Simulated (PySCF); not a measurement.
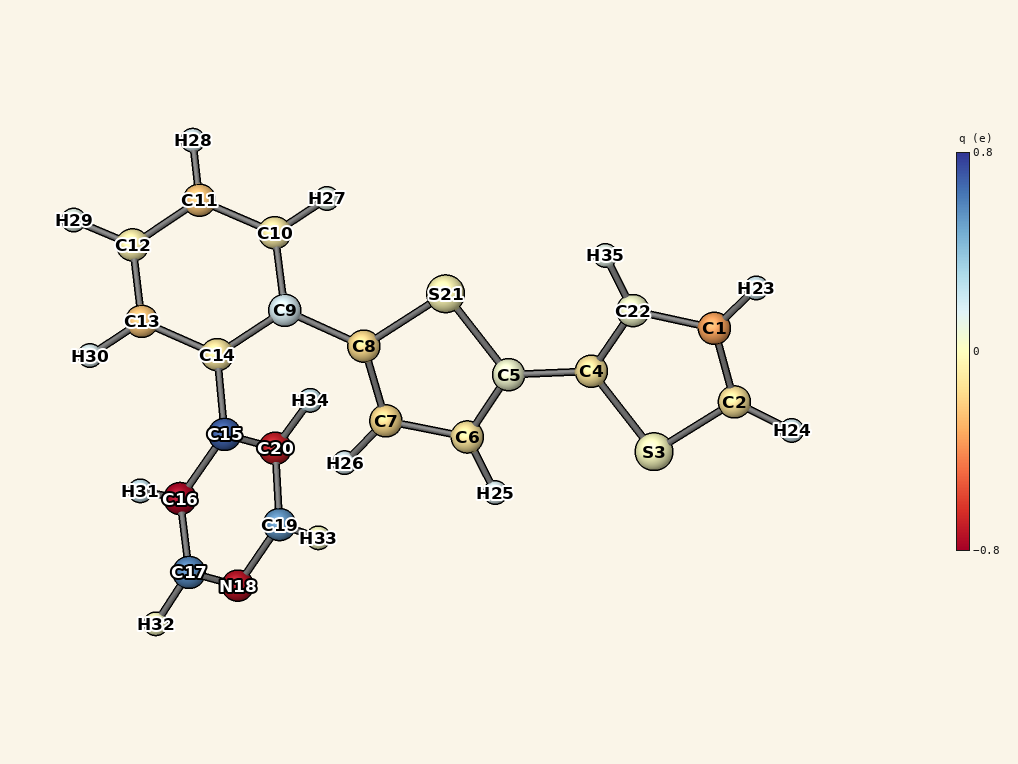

Atoms are coloured by their ESP-fitted charges. Computed geometry: GFN2-xTB optimisation. No frequency run is at hand to confirm it as a minimum. Level of theory: PBE0/6-31G*, gas phase (PySCF 2.14.0).

List the ESP-fitted charges.

```tsv
atom	value (e)
C1	−0.34
C2	−0.12
S3	0.01
C4	−0.12
C5	0.06
C6	−0.12
C7	−0.17
C8	−0.16
C9	0.17
C10	−0.07
C11	−0.23
C12	−0.05
C13	−0.23
C14	−0.09
C15	0.68
C16	−0.77
C17	0.58
N18	−0.73
C19	0.54
C20	−0.70
S21	−0.03
C22	0.04
H23	0.20
H24	0.19
H25	0.15
H26	0.16
H27	0.12
H28	0.16
H29	0.12
H30	0.15
H31	0.22
H32	0.01
H33	0.02
H34	0.22
H35	0.12
```

The PySCF run behind this (35 atoms in its input) took 56 s of wall time on one thread of Arm Neoverse V2, with a peak memory of 0.66 GiB. The host was shared with other jobs.
